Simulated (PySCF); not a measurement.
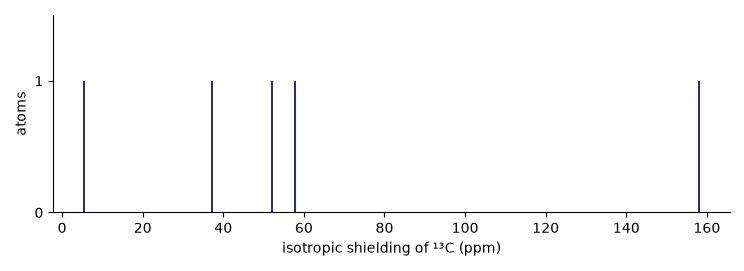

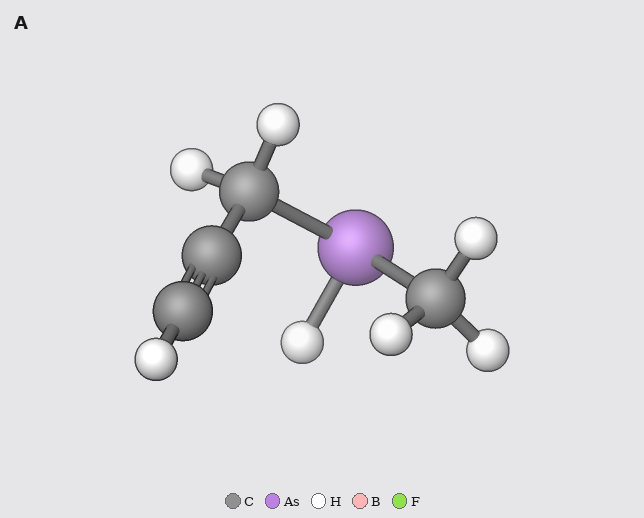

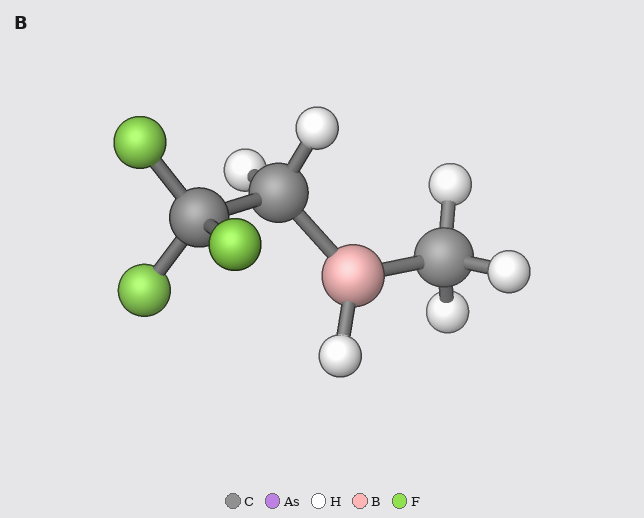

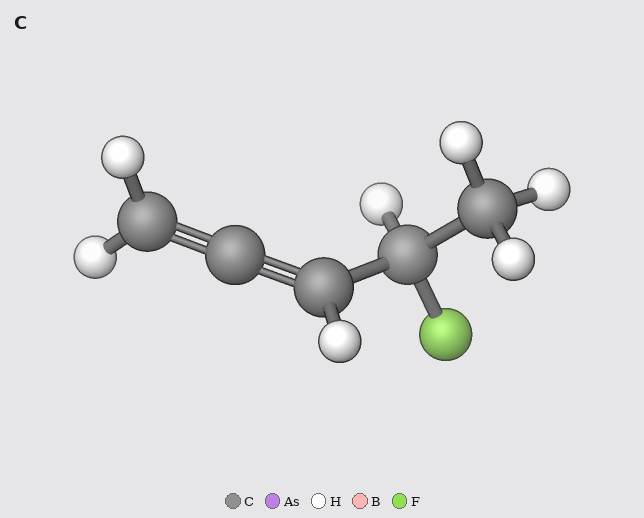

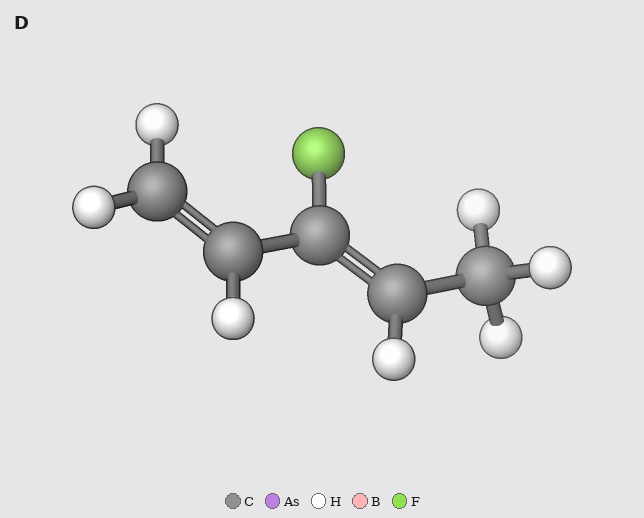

The sticks are computed shieldings of one of the molecules, for one fixed geometry (PBE0-D3(BJ)/def2-SVP) without averaging over rotations. Low shielding means a high chemical shift. Method: GIAO WP04/pcSseg-1 NMR shielding, non-relativistic, gas phase (PySCF 2.14.0).

### Match the spectrum to a structure.

D, `C=C/C(F)=C/C`. Its 5 C atoms give lines at 5.4, 37.3, 52.1, 57.8, 158.0 ppm.

Time and hardware: 4 timed runs behind this (WP04/pcSseg-1 NMR shielding; inputs of 12 to 13 atoms) took 9.3 to 12 s of wall time each, on one thread of Arm Neoverse V1 or Arm Neoverse V2. The hosts were shared with other jobs, which can slow a run.
